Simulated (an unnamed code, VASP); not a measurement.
## BHNCl (H-BN-Cl chair bilayer, AA): VASP beside the unnamed code

One calculation is typed for both programs; each brings its own data sets and cutoff. How far apart do they land? The structure shown is the end of the unnamed-code relaxation below.

Calculated with the unnamed code; plane waves, with VASP 6.6.1 beside it; single point at PBE with D3(BJ).

## 1. The starting structure

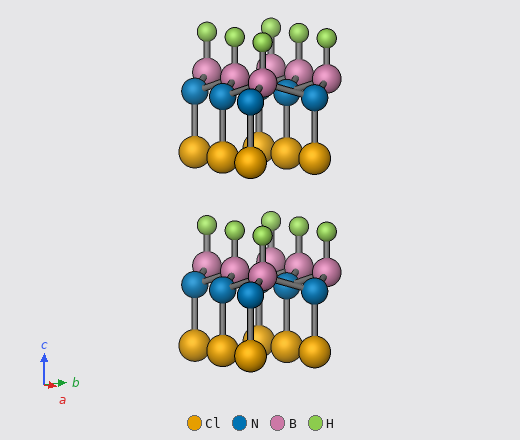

The starting structure, seen from the side, with the c axis up (chlorine orange, nitrogen blue, boron pink, hydrogen green). 3×2×1 cells are drawn.

The cell holds 8 atoms: 2 Cl, 2 N, 2 B and 2 H. Cell: a = 2.794 Å, b = 2.794 Å, c = 49.993 Å, α = 90.0°, β = 90.0°, γ = 120.0°. Vacuum lies along c.

## 2. The unnamed code: relaxation, PBE with D3(BJ)

The unnamed code runs on its default PAW (the set named soft_2) files.

This run makes the geometry at which the two programs are then compared.

File input.yaml:

```yaml
crystal:
  lattice:
    - [2.5575, 0.0, 0.0]
    - [-1.27875, 2.2148599702, 0.0]
    - [0.0, 0.0, 49.9933333308]
  atoms:
    - { symbol: Cl, position: [0.6666666667, 0.3333333333, 0.4050540072] }
    - { symbol: "N", position: [0.6666666667, 0.3333333333, 0.4396586211] }
    - { symbol: B, position: [0.3333333333, 0.6666666667, 0.4499933325] }
    - { symbol: H, position: [0.3333333333, 0.6666666667, 0.4729963995] }
    - { symbol: Cl, position: [0.6666666667, 0.3333333333, 0.5270036005] }
    - { symbol: "N", position: [0.6666666667, 0.3333333333, 0.5616082144] }
    - { symbol: B, position: [0.3333333333, 0.6666666667, 0.5719429257] }
    - { symbol: H, position: [0.3333333333, 0.6666666667, 0.5949459928] }
  periodic: [true, true, false]
kpoints:
  mp_grid: { grid: [12, 12, 1] }
hamiltonian:
  xc: pbe
  dispersion: d3bj
scf:
  occupations: { method: fermi_dirac, width: 0.05 }
  convergence: { dr2_threshold: 1.0e-09 }
relax:
  f_tol: 0.004
  max_steps: 90
  cell: {}
output:
  write_potential: true
  write_density: true
  volumetric_format: npy
```

Launch:

```
dft run input.yaml --threads 2 --pin off --max-ram 3072MiB --backend cpu --events-out ev --progress --plain --runs-dir out
```

Numbers of over 12 decimals in the logs are rounded to 6 here.

The program printed:

```text
Warning: relax.cell: scf.convergence.dr2_threshold = 1e-9 eV is looser than the 2.10531831486e-10 eV advised for a relaxation that steers and ends on the stress (1e-10 eV for each atom of the cell: 8, times the square of relax.cell.stress_2d_tol = 0.05 N/m over 19.5 Å (the atoms' height at the walk's start and 5 Å past either face), 2.565e-2 GPa, over a crystal's default 0.05). What an SCF threshold leaves in a stress goes as its square root, and in the free energy as the threshold itself, and one threshold admits the most on a small cell: [figures from the program's tests cut] Set scf.convergence.dr2_threshold to 2.10531831486e-10 eV or tighter. [rest of the remark cut]
Engine: dft, x86_64-unknown-linux-gnu
Pseudopotentials: kind: paw
Pseudopotential: Cl, paw, valence charge 7, recommended cutoff 420 eV (normal), Cl.paw
Pseudopotential: N, paw, valence charge 5, recommended cutoff 420 eV (normal), N.paw
Pseudopotential: B, paw, valence charge 3, recommended cutoff 420 eV (normal), B.paw
Pseudopotential: H, paw, valence charge 1, recommended cutoff 420 eV (normal), H.paw
Functional definition: PBE
  parameter kappa = 0.804
  parameter beta = 0.066725
  exchange = pbe_x(kappa = kappa, mu = beta*pi^2/3)
  correlation = pbe_c(beta = beta)
Crystal: 8 atoms, lattice volume = 283.187 Å³
Basis set: ecut = 420 eV, 5645 PW (Γ), exchange–correlation on 36×36×720 points (8 copies of the dense FFT grid, shifted against one another)
Bands: 24, of which v1, the nominal top of the filled ones, is band 16 counted from 1 (15 counted from 0)
Symmetry: 6 space group operations
Space group: P3m1 (ITA 156), of the structure as read, at distance tolerance 6.6e-5 Å
k-points: 19 of 144 (time reversal used)
Non-local potential: Cl, projectors of the file, l = 0: 2, l = 1: 2, l = 2: 2
Non-local potential: N, projectors of the file, l = 0: 2, l = 1: 2, l = 2: 1
Non-local potential: B, projectors of the file, l = 0: 2, l = 1: 2, l = 2: 1
Non-local potential: H, projectors of the file, l = 0: 2, l = 1: 1
PAW form: soft (Blöchl's): semilocal exchange-correlation on the pseudo side does not see the compensation charge
PAW one-centre angular grid: Cl, 110 points (default); XC on 64 Gauss nodes
PAW one-centre angular grid: N, 110 points (default); XC on 64 Gauss nodes
PAW one-centre angular grid: B, 110 points (default); XC on 64 Gauss nodes
PAW one-centre angular grid: H, 110 points (default); XC on 64 Gauss nodes
Initial density: superposition of atomic densities (neutral atoms: chi_scale 0, normalization atom), corrected by the library's trained network
Initial wavefunctions: pseudopotential atomic-orbital guess
Functional: x = pbe(κ = 0.804, μ = 0.219515), c = pbe(β = 0.066725)
SCF iter   1: F=—  HF=-3271.157440 eV  |F-HF|=—  |Δ(HF+E_count)|=         —  Δρ=4.07e-2  dr2=1.72e2  ethr=1.77e-3  ⟨swp⟩=15.1  Hψ=4319  notcnv=0  defer=15
preconditioner: auto → LDOS  [metal: Δε(μ)=0.061 eV  Ē_g=13.737 eV  σ=0.050 eV  W_gap=0.28  n_scr=30 (ndim 8)  ℏωp=12.4 eV  f_vac=0.739  D(μ)=3.12/eV (n_scr^D=22)  β→1.0]
SCF iter   2: F=—  HF=-3269.117025 eV  |F-HF|=—  |Δ(HF+E_count)|=    2.04e0  Δρ=1.63e-2  dr2=6.96e0  ethr=1.77e-3  ⟨swp⟩=7.6  Hψ=1418  notcnv=0  defer=42
SCF iter   3: F=—  HF=-3268.926539 eV  |F-HF|=—  |Δ(HF+E_count)|=   1.90e-1  Δρ=1.12e-2  dr2=2.66e0  ethr=1.77e-3  ⟨swp⟩=5.9  Hψ=1390  notcnv=0  defer=36
SCF iter   4: F=—  HF=-3268.817483 eV  |F-HF|=—  |Δ(HF+E_count)|=   1.09e-1  Δρ=4.67e-3  dr2=3.22e-1  ethr=1.77e-3  ⟨swp⟩=5.2  Hψ=1157  notcnv=0  defer=36
SCF iter   5: F=—  HF=-3268.794657 eV  |F-HF|=—  |Δ(HF+E_count)|=   2.28e-2  Δρ=1.39e-3  dr2=3.63e-2  ethr=1.01e-3  ⟨swp⟩=4.9  Hψ=897  notcnv=0  defer=38
SCF iter   6: F=—  HF=-3268.795661 eV  |F-HF|=—  |Δ(HF+E_count)|=   1.00e-3  Δρ=8.77e-4  dr2=5.10e-3  ethr=1.13e-4  ⟨swp⟩=6.1  Hψ=1158  notcnv=0  defer=36
SCF iter   7: F=—  HF=-3268.794995 eV  |F-HF|=—  |Δ(HF+E_count)|=   6.66e-4  Δρ=2.94e-4  dr2=4.24e-4  ethr=1.59e-5  ⟨swp⟩=4.4  Hψ=1015  notcnv=0  defer=32
SCF iter   8: F=—  HF=-3268.794982 eV  |F-HF|=—  |Δ(HF+E_count)|=   1.30e-5  Δρ=1.47e-4  dr2=1.92e-4  ethr=1.32e-6  ⟨swp⟩=3.4  Hψ=996  notcnv=0  defer=32
SCF iter   9: F=—  HF=-3268.794968 eV  |F-HF|=—  |Δ(HF+E_count)|=   1.38e-5  Δρ=4.06e-5  dr2=8.30e-6  ethr=5.99e-7  ⟨swp⟩=3.4  Hψ=806  notcnv=0  defer=31
[...]
SCF iter   1: F=—  HF=-3270.391725 eV  |F-HF|=—  |Δ(HF+E_count)|=         —  Δρ=3.69e-5  dr2=3.21e-7  ethr=6.89e-7  ⟨swp⟩=5.0  Hψ=5470  notcnv=0
eigensolver tolerance schedule: the retry pair's looser diagonalisation over-reported the residual by 686.43 of it (diagonalisation noise at 0.18 of the residual, at the tolerance the schedule requests for it); recorded, not acted on — ethr = c·dr2/N_el stays at c = 1.0e-1
preconditioner: auto → LDOS  [metal: Δε(μ)=0.128 eV  Ē_g=13.211 eV  σ=0.050 eV  W_gap=0.46  n_scr=28 (ndim 8)  ℏωp=11.4 eV  f_vac=0.754  D(μ)=0.43/eV (n_scr^D=6)  β→1.0]
SCF iter   2: F=—  HF=-3270.392295 eV  |F-HF|=—  |Δ(HF+E_count)|=   5.70e-4  Δρ=7.57e-6  dr2=1.73e-7  ethr=1.00e-9  ⟨swp⟩=4.0  Hψ=1344  notcnv=0
SCF iter   3: F=—  HF=-3270.392291 eV  |F-HF|=—  |Δ(HF+E_count)|=   4.09e-6  Δρ=4.25e-6  dr2=5.92e-8  ethr=5.41e-10  ⟨swp⟩=2.1  Hψ=784  notcnv=0
SCF iter   4: F=—  HF=-3270.392294 eV  |F-HF|=—  |Δ(HF+E_count)|=   3.16e-6  Δρ=6.90e-7  dr2=2.53e-9  ethr=1.85e-10  ⟨swp⟩=3.3  Hψ=963  notcnv=0
SCF iter   5: F=—  HF=-3270.392294 eV  |F-HF|=—  |Δ(HF+E_count)|=   5.54e-7  Δρ=2.74e-7  dr2=1.20e-9  ethr=3.13e-12  ⟨swp⟩=19.1  Hψ=4063  notcnv=0
iter 6 met the thresholds in force, and the SCF goes on: an eigenvalue changes by 7.26 meV, over its tolerance of 1.12 meV (output.eigenvalues, Limitations)
SCF iter   6: F=-3270.392295 eV  HF=-3270.392295 eV  |F-HF|=3.84e-8  |Δ(HF+E_count)|=   7.82e-8  Δρ=9.31e-8  dr2=1.69e-10  ethr=3.13e-12  ⟨swp⟩=11.8  Hψ=2917  notcnv=0
iter 7 met the thresholds in force, and the SCF goes on: an eigenvalue changes by 1.55 meV, over its tolerance of 1.04 meV (output.eigenvalues, Limitations)
SCF iter   7: F=-3270.392295 eV  HF=-3270.392295 eV  |F-HF|=5.09e-9  |Δ(HF+E_count)|=   3.34e-8  Δρ=3.61e-8  dr2=1.81e-11  ethr=1.00e-12  ⟨swp⟩=9.5  Hψ=2930  notcnv=0
Mixer restart at iter 7: flushing history
SCF iter   8: F=-3270.392295 eV  HF=-3270.392295 eV  |F-HF|=9.24e-10  |Δ(HF+E_count)|=   5.28e-9  Δρ=1.61e-7  dr2=8.70e-10  ethr=1.00e-12  ⟨swp⟩=8.0  Hψ=2850  notcnv=0
SCF 11 converged in 8 iterations: F = -3270.392295 eV  dr2 = 8.70e-10
relax step  11: F+E_penalty+E_count = -3270.39229456 eV  Δ(F+E_penalty+E_count) = -1.703e-3 eV  max|allowed force component| = 1.087e-3 eV/Å  Δτ_max = 0.0000 Å  P = +0.014 N/m  Ω = 337.985 Å³  fix = [c, alpha, beta]  reactions: c +0.000 N/m  stress off target by 1.37e-2 N/m on what of the cell is left free  SCF on the basis re-selected at this cell (its energy is not comparable with the rows above)  (8 SCF iters)
basis re-selected at this cell: Δ(F+E_penalty+E_count) = -1.703e-3 eV, ΔP = +0.009 N/m vs the last step (what re-selecting the basis moved, of the pressure what is left beyond the Pulay correction that the steps carried, after the strain that the cell walked since its last selection, with what the two solves' SCF thresholds leave and, on support functions, any second-order correction that the steps lacked; it is no m [...]
WARN: The output density's exchange-correlation potential varies sharply where the density is thin. Do not read a vacuum level from v_tot or v_xc, or from such a field of the output density. On a cell that repeats whose density bears no net charge and no dipole along the vacuum's axis use v_es (v_loc + v_h of the components); under efield.dipole_correction with no amplitude use v_es + v_field, which holds any externa [...]
SCF converged after 8 iterations
an eigenvalue changed by more than its tolerance at an iteration that met the thresholds in force, so the SCF went on 2 times, its first undamped step at iteration 7: the last check found none over its tolerance
Free energy (F): -3270.392295 eV
Harris-Foulkes:  -3270.392295 eV  (|F-HF|=9.24e-10)
Internal energy: -3270.388549 eV  (E = F + TS)
E sigma→0 (E₀):  -3270.390422 eV
Entropy (-TS):   -0.003746 eV (-0.468 meV/atom)
Fermi energy:    -3.615547 eV
--- Per-component energies (eV) ---
  E_band       = -401.397729
  E_kinetic    = 707.367481
  E_local      = -123168.433992  (includes V_loc(G=0)·N_el)
  E_nonlocal   = 173.829825
  E_hartree    = 61208.546628
  E_xc         = -415.104615
  E_vxc        = -494.400119  (∫ρ·V_xc dr)
  E_paw        = -1729.841555  (= ΣΔE_a)
  E_vpaw       = -36.847572  (= ΣTr[D̂ρ^β])
  E_aug_tail   = -0.002313  (compensation charges beyond the density's cutoff)
  E_ewald      = 59954.320093
  E_disp       = -1.070101  (pairwise vdW)
  E_smearing   = -0.003746  (= −TS)
  E_closure    = 0.000000  (closes the sum)
  Σ components = -3270.392295   (vs F -3270.392295, Δ=0.00e0)
--- Forces (eV/Å), atoms counted from 1 ---
  atom   1  Cl     0.00000000     0.00000000     0.00010348
  atom   2  N      0.00000000     0.00000000     0.00067180
  atom   3  B      0.00000000    -0.00000000    -0.00071233
  atom   4  H     -0.00000000     0.00000000     0.00002699
  atom   5  Cl     0.00000000    -0.00000000    -0.00078204
  atom   6  N     -0.00000000     0.00000000    -0.00017653
  atom   7  B      0.00000000    -0.00000000     0.00108760
  atom   8  H      0.00000000     0.00000000    -0.00021514
  max |Σ_I F_I| component: 3.83e-6 eV/Å
--- 2D stress c σ (N/m, compression-positive) ---
        0.013739       0.000000      -0.000000
        0.000000       0.013739      -0.000000
       -0.000000      -0.000000       0.000000
  P = ½ c Tr σ = 0.0137 N/m
--- Band table (eV; the first three rows and the last of 19) ---
  k-point 0: bands = [... 12 lower, -3.9026, -3.9026, -3.6326, -3.6326, -3.6261, -2.5208, -0.6678, -0.6228, ... 4 higher]
  k-point 1: bands = [... 12 lower, -4.5120, -4.2324, -4.0339, -3.7643, -3.4986, -2.4319, -0.4538, -0.2370, ... 4 higher]
  k-point 2: bands = [... 12 lower, -5.7998, -5.5225, -4.3695, -4.1006, -3.3078, -2.3549, 0.0393, 0.2674, ... 4 higher]
  k-point 18: bands = [... 12 lower, -9.0149, -8.7357, -7.9188, -7.3362, -2.4072, -1.9240, 1.2218, 2.0414, ... 4 higher]
  the weakly bound empty levels are not read free of the cell's end (no_gap_told)
--- Relaxed structure (9 steps of the walk, 9 accepted, 2 SCFs on fresh bases) ---
  F+E_penalty+E_count = -3270.39229456 eV   max|allowed force component| = 1.087e-3 eV/Å   (the final SCF, on the basis selected at the relaxed cell)
  cell:  # Å, volume = 337.9846 Å³
    - [2.794005, 0, 0]
    - [-1.397002, 2.419679, 0]
    - [0, 0, 49.9933333308]
  atoms:
    - { symbol: Cl, position: [0.666667, 0.333333, 0.407746] }
    - { symbol: N, position: [0.666667, 0.333333, 0.443832] }
    - { symbol: B, position: [0.333333, 0.666667, 0.453166] }
    - { symbol: H, position: [0.333333, 0.666667, 0.477263] }
    - { symbol: Cl, position: [0.666667, 0.333333, 0.522543] }
    - { symbol: N, position: [0.666667, 0.333333, 0.558580] }
    - { symbol: B, position: [0.333333, 0.666667, 0.568017] }
    - { symbol: H, position: [0.333333, 0.666667, 0.592057] }
```

Wall time 65 s (2 threads of Intel Xeon Platinum 8375C at 2.90GHz (Ice Lake), shared host); peak memory 0.65 GiB.

The column dr2 measures how far the density is from self-consistency, as an energy; F and HF (Harris–Foulkes) agree once it is small.

[end of part 1 of 2]

[Lines on the potential files, build, host, timing and source positions are cut from VASP's logs without a mark.]

[Logs are printed without paths, hosts, clocks, repeated set-up lines and the standing remarks that a program may print on its own settings, such as how far it seeks lower states.]

[Hosts, paths, dates, database ids (printed as entryN), source tags and the programs' standing remarks are cut or masked in the printed files.]
